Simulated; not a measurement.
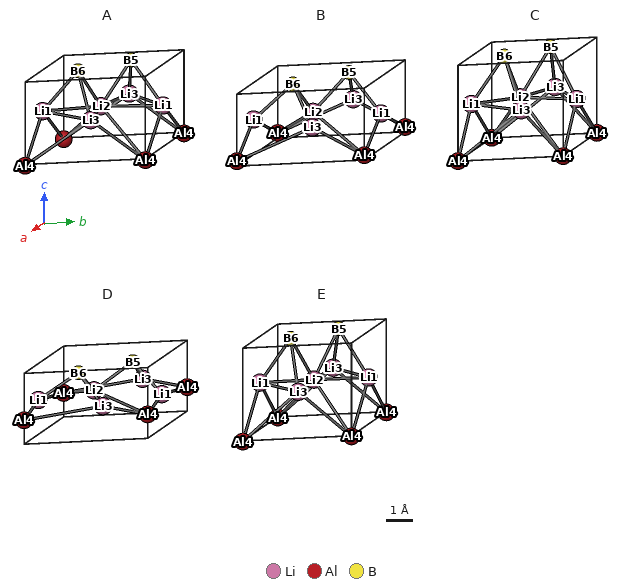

5 geometries from one relaxation of a crystal of Li$_{3}$AlB$_{2}$ (a generated structure, set up in P31m) (coarse preliminary run), in shuffled order. The picture is a ball-and-stick view of the cell of the calculation, seen slightly off an axis.

Computed with an electronic-structure code, DFT PBE, scalar-relativistic, plane waves, PAW. Set-up: plane-wave cutoff 420 eV; k-point mesh 6 × 6 × 6; occupations gaussian; smearing width 0.1 eV; no spin polarisation; cell and atoms relaxed; force threshold 0.04 eV/Å; at most 70 steps.

> Put them in the order of the run, from the start to the converged end.

D, B, A, E, C. They are steps 0, 4, 7, 10, 21, at +1232 meV per atom, +278 meV per atom, +169 meV per atom, +40.9 meV per atom relative to the last. Over 18 accepted moves (21 points after the start) the energy falls by 1232 meV per atom. Largest force component: 4.1 eV/Å at the start, 0.011 eV/Å at the end. Pressure: 23.98 GPa at the start and 0.04 GPa at the end. The line search rejected the trial step at point 19 of the run, counted from 0. At 2 points the geometry stayed and the basis and grid were re-selected for the new cell (energy shift of 13.0 meV per atom at most each time). Al4 moves most relative to the cell: 1.32 Å along −c. By element the largest moves are Al 1.32 Å, B 0.57 Å, Li 0.17 Å. Cell: a = b 5.026 → 4.280 Å (−14.9 %), c 2.897 → 3.919 Å (+35.2 %). Volume −1.9 %. Among the contacts that change: Li1–Al4 4.053 → 3.236 Å, Al4–B5 3.223 → 2.471 Å, Li1–Al4 (another image) 1.864 → 2.596 Å, Li1–Li2 2.789 → 2.268 Å. New near contacts form, among them: Li1–Li2 (2.79 → 2.27 Å), Li1–Li3 (2.79 → 2.27 Å), Li2–Li3 (2.79 → 2.27 Å). Among the angles between lasting bonds that change: Li1–Al4–Li2 115.0° → 69.4°, Al4–Li2–B5 96.2° → 59.6°, Li1–B6–Li2 92.3° → 57.5°. The space group (tolerance 0.01 Å) goes from P31m (No. 157) to P-62m (No. 189). Cost: 2.9 min on 1 thread of Intel(R) Xeon(R) Processor @ 2.50GHz (Skylake/Cascade Lake), on a shared host, peak memory 0.39 GiB.
